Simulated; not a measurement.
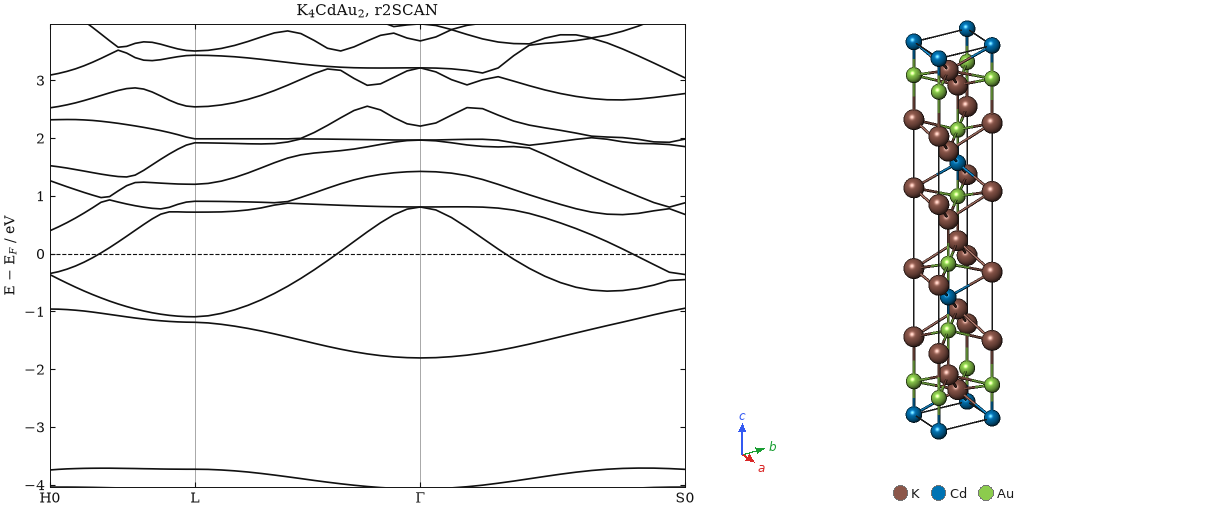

Band structure, beside the structure. Energies are counted from the Fermi level.

System: K₄CdAu₂, space group R-3m (No. 166), 7 atoms in the cell, a structure borrowed from another compound.

```xyz
7
Lattice="5.7068 0.0000 0.0000 -2.8534 4.9422 0.0000 -2.8534 1.6474 9.0975" Properties=species:S:1:pos:R:3 pbc="T T T"
K    -2.8534    4.9422    5.6929
K     2.8534    1.6474    3.4046
K     0.0000    3.2948    1.5932
K     0.0000    3.2948    7.5043
Cd    0.0000    0.0000    0.0000
Au   -2.8534    4.9422    2.4345
Au    2.8534    1.6474    6.6630
```

Method: DFT with r2SCAN, PAW plane waves, no spin polarisation, 7×7×4 k mesh, 500 eV cutoff.

Q: Metal, semiconductor or insulator?

A: A metal: 2 bands cross the Fermi level along this path.

Q: On which lines of the path do bands cross the Fermi level?

A: Bands cross the Fermi level on every line of the path.

The structure was built from a prototype or by substitution, so it need not be a known phase. The atoms aren't at rest in this cell (largest force 2.3 eV/Å), so the relaxed material can differ. Spin-orbit coupling is left out, which matters for Au.

Time and hardware: the run behind this (7 atoms in its input) took 1.8 min of wall time on one thread (processor not recorded). The program was a development build.
